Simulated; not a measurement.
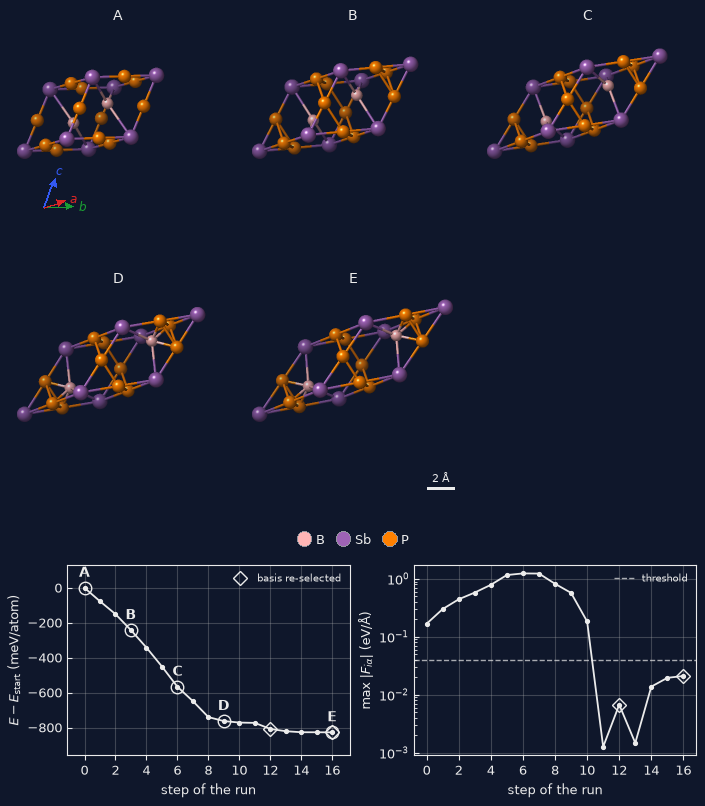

Frames of a relaxation of solid B$_{2}$SbP$_{3}$ (a generated structure, set up in R-3m) (coarse preliminary run), marked on the history of the run. The picture is a ball-and-stick view of the cell of the calculation, seen from a free direction.

Level of theory: DFT PBE, scalar-relativistic, plane waves, PAW.

Input
```yaml
crystal:
  lattice:
    - [2.72967046, 1.57597597, 3.85300438]
    - [-2.72967046, 1.57597597, 3.85300438]
    - [0.0, -3.15195195, 3.85300438]
  atoms:
    - { symbol: B, position: [0.62896872, 0.62896872, 0.62896872] }
    - { symbol: B, position: [0.37103128, 0.37103128, 0.37103128] }
    - { symbol: Sb, position: [0.0, 0.0, 0.0] }
    - { symbol: P, position: [0.0, 0.0, 0.5] }
    - { symbol: P, position: [0.5, 0.0, 0.0] }
    - { symbol: P, position: [0.0, 0.5, 0.0] }
basis:
  ecutwfc: 420
kpoints:
  mp_grid: { grid: [6, 6, 6] }
hamiltonian:
  xc: pbe
scf:
  occupations: { method: gaussian, width: 0.1 }
  lower_state_search: "off"
output:
  forces: true
  stress: true
  eigenvalues: true
relax:
  adjacent_minimum: "off"
  f_tol: 0.04
  max_steps: 70
  cell: { stress_tol: 0.4 }
```

Launched with:
```bash
dft run input.yaml --threads 1 --pin off --max-ram 2560MiB --backend cpu --events-out ev --progress --plain --runs-dir out
```

Question: What happens along the run?

Answer: Over 14 accepted moves (16 points after the start) the energy falls by 827 meV per atom. The largest force component goes from 0.17 to 0.021 eV/Å. The pressure goes from 7.47 to 0.04 GPa. At 2 points the geometry stayed and the basis and grid were re-selected for the new cell (energy shift of 34.8 meV per atom at most each time). The largest moves relative to the cell, 1.75 Å, are those of B1 and B2. B2 goes along [−1 −1 −1]. P and Sb stay in place. Cell: a = b = c 4.978 → 6.082 Å (+22.2 %), α 66.5° → 46.0°, β 66.5° → 46.0°, γ 66.5° → 46.0°. Volume +6.7 %. Among the contacts that change: B1–P4 2.840 → 2.091 Å, Sb3–P4 2.489 → 3.041 Å, P4–P5 2.730 → 2.376 Å, B1–Sb3 3.182 → 2.969 Å. Bond angles that change, for instance: P4–Sb3–P5 113.5° → 134.0°. The space group stays R-3m (No. 166). Energy changes below include the shifts from bases selected anew. From step 0 to 3: B atoms move most (0.20 Å), volume +7.0 %, energy −242 meV per atom. From step 3 to 6: B atoms move most (0.63 Å), volume −8.3 %, energy −324 meV per atom. From step 6 to 9: B atoms move most (0.73 Å), volume +2.7 %, energy −196 meV per atom. From step 9 to 16: B atoms move most (0.02 Å), volume +5.9 %, energy −64.6 meV per atom.

Timing: the PBE cell relaxation behind this (6 atoms in its input) needed 3 min on one thread of Intel Xeon at 2.5 GHz (Skylake/Cascade Lake), with a peak memory of 0.48 GiB. The host was shared, and the program was a development build.
